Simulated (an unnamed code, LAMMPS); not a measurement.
# Structural relaxation of amorphous SiO2 (96 atoms), part 2 of 4

Aim: bring amorphous SiO2 (96 atoms) to a nearby minimum of the energy and see what moves.

unnamed code; Kohn-Sham DFT, PBE, PAW (set soft_2), plane waves.

The cell: 32 Si and 64 O. The quench rate of 50 K/ps is orders of magnitude faster than experiment. The starting topology of bonds comes from the classical model. Only the Γ point is sampled in the main run, in a cell whose shortest periodic width is 11 Å.

So far. Step 3 (Single point at the start): The r.m.s. force component of 0.45 eV/Å sets the starting point.

### Step 4. Relaxation

With the cell held, the atoms are moved downhill towards a nearby minimum.

File input.yaml:

```yaml
crystal:
  lattice:
    - [10.9227, 0.0, 0.0]
    - [0.0, 10.9227, 0.0]
    - [0.0, 0.0, 10.9227]
  atoms:
    [... the 96 atom lines of step 3 ...]
kpoints:
  mp_grid: { grid: [1, 1, 1] }
hamiltonian:
  xc: pbe
scf:
  occupations: { method: fermi_dirac, width: 0.025 }
output:
  forces: true
relax:
  f_tol: 0.04
  max_steps: 250
```

Launch:

```bash
dft run input.yaml --threads 4 --pin off --max-ram 8192MiB --backend cpu --events-out ev --progress --plain --runs-dir out
```

Numbers of over 12 decimals in the logs are rounded to 6 here.

The program printed:

```text
[...]
Crystal: 96 atoms, lattice volume = 1303.137 Å³
Basis set: ecut = 420 eV, 25533 PW (Γ), exchange–correlation on 150×150×150 points (8 copies of the dense FFT grid, shifted against one another)
Bands: 352, of which v1, the nominal top of the filled ones, is band 256 counted from 1 (255 counted from 0)
Symmetry: 1 space group operations
[...]
k-points: 1
[...]
SCF iter   1: F=—  HF=-56761.665249 eV  |F-HF|=—  |Δ(HF+E_count)|=         —  Δρ=1.87e-3  dr2=5.00e-2  ethr=1.77e-3  ⟨swp⟩=7.0  Hψ=1704  notcnv=0  defer=49
[...]
SCF iter   6: F=-56761.673615 eV  HF=-56761.673615 eV  |F-HF|=4.63e-7  |Δ(HF+E_count)|=   6.09e-6  Δρ=1.75e-5  dr2=3.60e-6  ethr=7.81e-9  ⟨swp⟩=4.0  Hψ=1052  notcnv=0
SCF 1 converged in 6 iterations: F = -56761.673615 eV  dr2 = 3.60e-6
[...]
relax step   1: F+E_penalty+E_count = -56761.67361457 eV  Δ(F+E_penalty+E_count) = +0.000e0 eV  max|allowed force component| = 1.396e0 eV/Å  Δτ_max = 0.0000 Å  (6 SCF iters, dr2 threshold 4.00e-5 eV, accepted)
[...]
relax step   2: F+E_penalty+E_count = -56762.29171335 eV  Δ(F+E_penalty+E_count) = -6.181e-1 eV  max|allowed force component| = 9.595e-1 eV/Å  Δτ_max = 0.0312 Å  (5 SCF iters, dr2 threshold 1.00e-4 eV, accepted)
[...]
relax step   3: F+E_penalty+E_count = -56763.05370360 eV  Δ(F+E_penalty+E_count) = -7.620e-1 eV  max|allowed force component| = 9.544e-2 eV/Å  Δτ_max = 0.1044 Å  (6 SCF iters, dr2 threshold 5.75e-5 eV, accepted)
[...]
relax step   4: F+E_penalty+E_count = -56763.06123815 eV  Δ(F+E_penalty+E_count) = -7.535e-3 eV  max|allowed force component| = 2.805e-2 eV/Å  Δτ_max = 0.0351 Å  (8 SCF iters, accepted)
SCF converged after 8 iterations
Free energy (F): -56763.061238 eV
[...]
Internal energy: -56763.061238 eV  (E = F + TS)
E sigma→0 (E₀):  -56763.061238 eV
Fermi energy:    4.587617 eV
[...]
--- Forces (eV/Å), atoms counted from 1 ---
  atom   1  Si    -0.00641433    -0.00786771     0.00507240
  atom   2  Si    -0.00165352    -0.01226587     0.00050252
  atom   3  Si     0.00300748    -0.00680703     0.00530977
  atom   4  Si    -0.00279113     0.00607676     0.00001336
  atom   5  Si     0.00697221    -0.01620533     0.00108246
  atom   6  Si    -0.00197089     0.00588780     0.00483501
  atom   7  Si    -0.00206619    -0.00291171     0.01058917
  atom   8  Si    -0.00319255     0.00126114    -0.00703101
  atom   9  Si     0.00123285    -0.00333457    -0.00705506
  atom  10  Si     0.01305868     0.00604325     0.00656638
  atom  11  Si     0.00480067     0.00524232    -0.00467159
  atom  12  Si    -0.00140610     0.00372207    -0.00843006
  atom  13  Si    -0.00996528    -0.01724522     0.00222303
  atom  14  Si    -0.00898027     0.00154857     0.00722259
[...]
atom  95  O     -0.00343883     0.00066183     0.00221464
  atom  96  O      0.00219837    -0.00015290     0.00272264
  max |Σ_I F_I| component: 4.90e-5 eV/Å
--- Relaxed structure (4 steps of the walk, 4 accepted, 0 SCFs on fresh bases) ---
  F+E_penalty+E_count = -56763.06123815 eV   max|allowed force component| = 2.805e-2 eV/Å
  atoms:
    - { symbol: Si, position: [0.700987, 0.564912, 0.702449] }
    - { symbol: Si, position: [0.478924, 0.581675, 0.430315] }
    - { symbol: Si, position: [0.259589, 0.485125, 0.347202] }
    - { symbol: Si, position: [0.429331, 0.505783, 0.702849] }
[...]
- { symbol: O, position: [0.601009, 0.842611, 0.622879] }
```

The job ended after 39 s (4 threads of Arm Neoverse V1, shared host; peak memory 1.5 GiB).

Relaxation path:

| step | energy less that of the first step (eV) | largest force component (eV/Å) |
| --- | --- | --- |
| 1 | 0.0000 | 1.3958 |
| 2 | -0.6181 | 0.9595 |
| 3 | -1.3801 | 0.0954 |
| 4 | -1.3876 | 0.0280 |

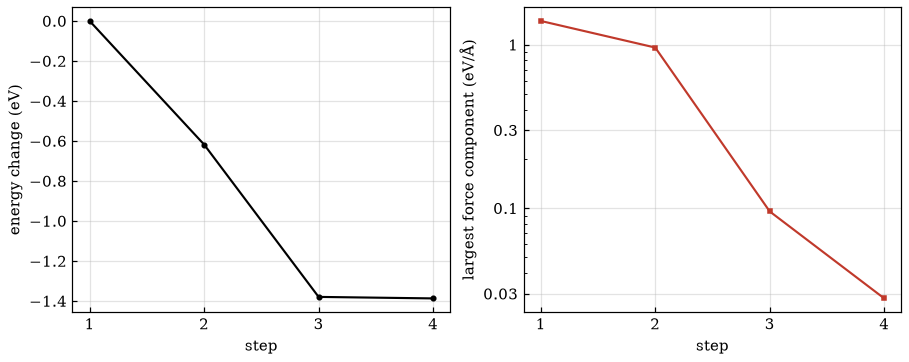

Energy and largest force along the relaxation.

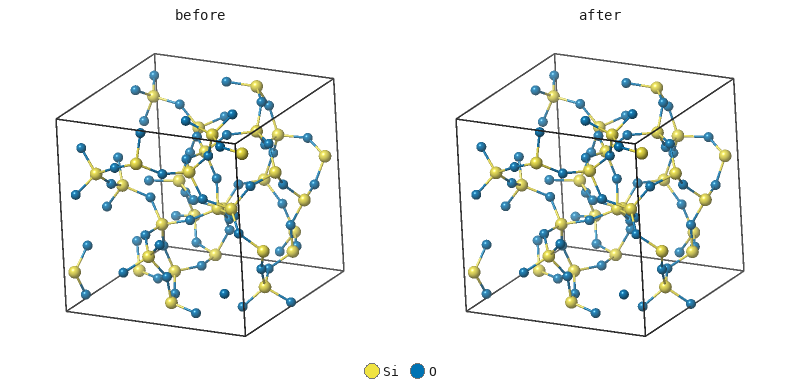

Before and after, at one scale. Bonds to atoms that aren't drawn are left out.

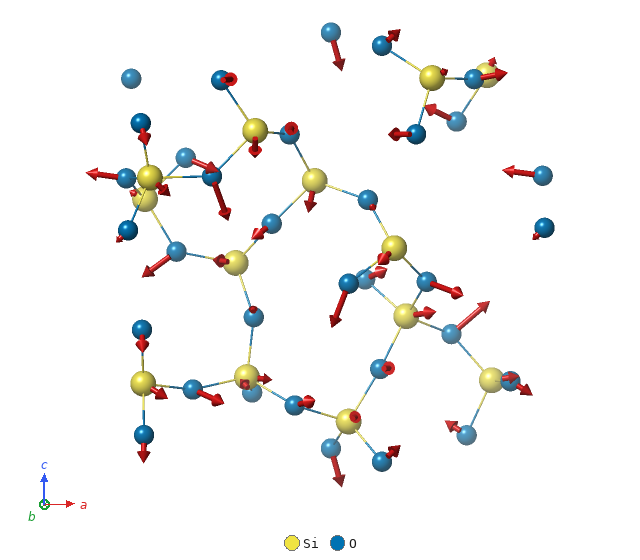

Displacements in the relaxation, exaggerated; the longest in the cell stands for 0.14 Å. Drawn is a slice 4 Å thick, seen along the normal of the ac plane. Bonds to atoms that aren't drawn are left out.

The atoms that moved most (Å):

| atom | dx | dy | dz | length |
| --- | --- | --- | --- | --- |
| O54 | 0.080 | -0.110 | -0.024 | 0.138 |
| O47 | 0.042 | 0.051 | -0.110 | 0.128 |
| O43 | 0.037 | 0.118 | -0.008 | 0.124 |
| O58 | 0.090 | -0.004 | 0.077 | 0.119 |
| O76 | 0.111 | 0.011 | 0.027 | 0.115 |
| O77 | -0.039 | 0.016 | -0.104 | 0.112 |
| O41 | 0.067 | -0.072 | -0.026 | 0.102 |
| O88 | -0.078 | 0.016 | -0.059 | 0.099 |

The relaxation changed the energy by -14.5 meV/atom, and atoms moved by 0.067 Å r.m.s., 0.14 Å at most.

### Step 5. Local order after relaxation

Bonds before and after, by the cutoffs listed below:

| pair | bonds before | bonds after | mean before (Å) | mean after (Å) | spread before (Å) | spread after (Å) |
| --- | --- | --- | --- | --- | --- | --- |
| O-Si | 128 | 128 | 1.621 | 1.635 | 0.020 | 0.017 |

Density 2.45 g/cm³, 13.57 Å³ an atom.

g(r), total and by pair (bins of 0.2 Å):

| r (Å) | total | O-O | O-Si | Si-Si |
| --- | --- | --- | --- | --- |
| 1.50 | 0.09 | 0.00 | 0.20 | 0.00 |
| 1.70 | 5.30 | 0.00 | 11.95 | 0.00 |
| 1.90 | 0.00 | 0.00 | 0.00 | 0.00 |
| 2.10 | 0.00 | 0.00 | 0.00 | 0.00 |
| 2.30 | 0.00 | 0.00 | 0.00 | 0.00 |
| 2.50 | 0.64 | 1.44 | 0.00 | 0.00 |
| 2.70 | 2.30 | 5.14 | 0.00 | 0.13 |
| 2.90 | 0.56 | 0.63 | 0.06 | 2.25 |
| 3.10 | 0.94 | 0.71 | 0.41 | 4.00 |
| 3.30 | 0.68 | 0.67 | 0.72 | 0.58 |
| 3.50 | 0.80 | 0.54 | 1.26 | 0.00 |
| 3.70 | 0.85 | 0.68 | 1.20 | 0.15 |
| 3.90 | 1.04 | 0.58 | 1.66 | 0.40 |
| 4.10 | 1.25 | 0.69 | 1.99 | 0.54 |
| 4.30 | 1.34 | 0.79 | 1.91 | 1.21 |
| 4.50 | 1.02 | 1.17 | 0.65 | 1.96 |
| 4.70 | 0.96 | 1.35 | 0.47 | 1.38 |
| 4.90 | 0.98 | 1.31 | 0.61 | 1.13 |
| 5.10 | 1.15 | 1.49 | 0.85 | 1.01 |
| 5.30 | 1.01 | 1.19 | 0.77 | 1.25 |

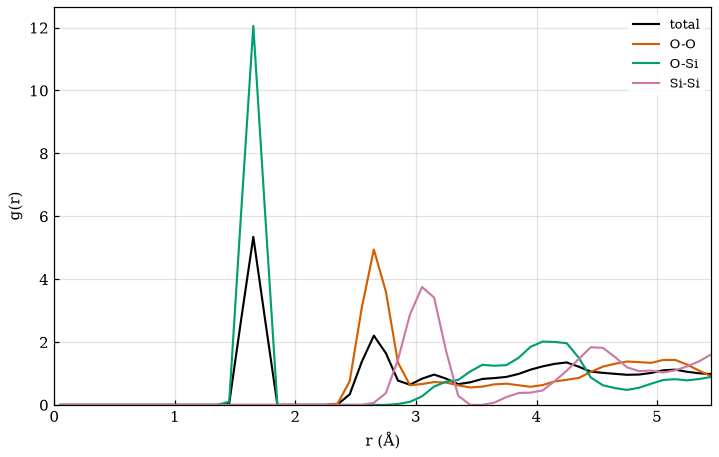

Pair distribution functions, lightly smoothed.

Bonds by pair of elements; cutoffs follow the first minimum of g(r), held within bounds set by covalent radii, and pairs that aren't listed don't count as bonded:

| pair A-B | cutoff (Å) | bonds | mean length (Å) | spread (Å) | shortest (Å) | B about A | A about B |
| --- | --- | --- | --- | --- | --- | --- | --- |
| O-Si | 2.08 | 128 | 1.64 | 0.017 | 1.60 | 2 | 4 |

How many atoms have how many bonded neighbours:

| element | mean | 2 | 4 |
| --- | --- | --- | --- |
| O | 2 | 64 | 0 |
| Si | 4 | 0 | 32 |

Bond angles, per cent of each kind in bins of 5°:

| angle (°) | O-Si-O | Si-O-Si |
| --- | --- | --- |
| 95–100 | 1.0 | 0.0 |
| 100–105 | 16.1 | 0.0 |
| 105–110 | 37.0 | 0.0 |
| 110–115 | 34.4 | 0.0 |
| 115–120 | 9.9 | 1.6 |
| 120–125 | 1.6 | 14.1 |
| 125–130 | 0.0 | 10.9 |
| 130–135 | 0.0 | 15.6 |
| 135–140 | 0.0 | 10.9 |
| 140–145 | 0.0 | 10.9 |
| 145–150 | 0.0 | 10.9 |
| 150–155 | 0.0 | 9.4 |
| 155–160 | 0.0 | 7.8 |
| 160–165 | 0.0 | 4.7 |
| 165–170 | 0.0 | 0.0 |
| 170–175 | 0.0 | 3.1 |

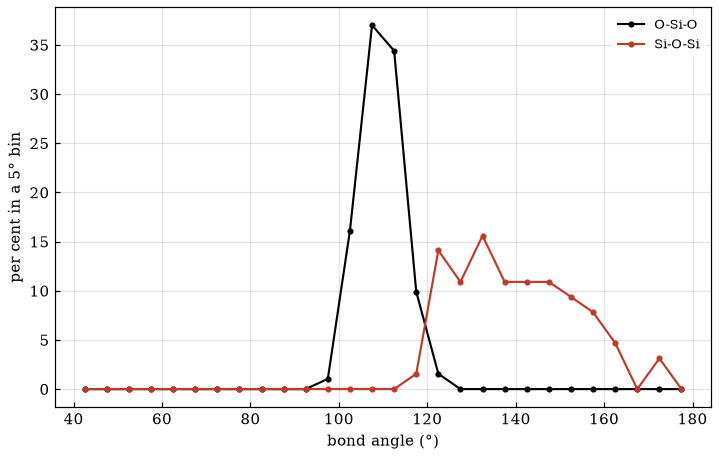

Distributions of the most common bond angles.

Bond angles (no mean is given where the spread exceeds 20°):

| angle | count | mean (°) | spread (°) |
| --- | --- | --- | --- |
| O-Si-O | 192 | 109 | 4.5 |
| Si-O-Si | 64 | 141 | 13.1 |

Oxygen atoms by the number of network formers (Si, P, Ge, B, Al, As, Ga) bound to them:

| network formers bound to O | O atoms | per cent |
| --- | --- | --- |
| 0 | 0 | 0 |
| 1 | 0 | 0 |
| 2 | 64 | 100 |

Network units: each former by its oxygen neighbours and how many of them bridge to another former:

| former | O neighbours | bridging O | atoms |
| --- | --- | --- | --- |
| Si | 4 | 4 | 32 |

Rings of the network by King's shortest-path rule, up to 12 atoms, one path for each pair of neighbours; H, halogens, alkali and alkaline-earth atoms are left out, and the last column divides by all other atoms, bonded or not:

| ring size (atoms) | rings | per network atom |
| --- | --- | --- |
| 6 | 2 | 0.021 |
| 8 | 6 | 0.062 |
| 10 | 12 | 0.125 |
| 12 | 11 | 0.115 |

First main peaks of g(r), for some of the pairs, lie near 2.7 Å (O-O), 1.6 Å (O-Si) and 3.1 Å (Si-Si). By these cutoffs all O atoms have 2 and all Si atoms have 4 bonded neighbours. The O-Si-O angle averages 109° with a spread of 4°. 100 % of the oxygens bridge two formers (Si) and 0 % are non-bridging. The commonest Si unit has 4 oxygens, 4 of them shared with other formers (32 of 32 atoms). Rings of 10 atoms are the most common (39 % of those counted); sizes run from 6 to 12, where the search stops.

(Continued in part 3 of 4.)

[Logs are printed without paths, hosts, clocks, repeated set-up lines and the standing remarks that a program may print on its own settings, such as how far it seeks lower states.]

[Hosts, paths, dates, database ids (printed as entryN), source tags and the programs' standing remarks are cut or masked in the printed files.]
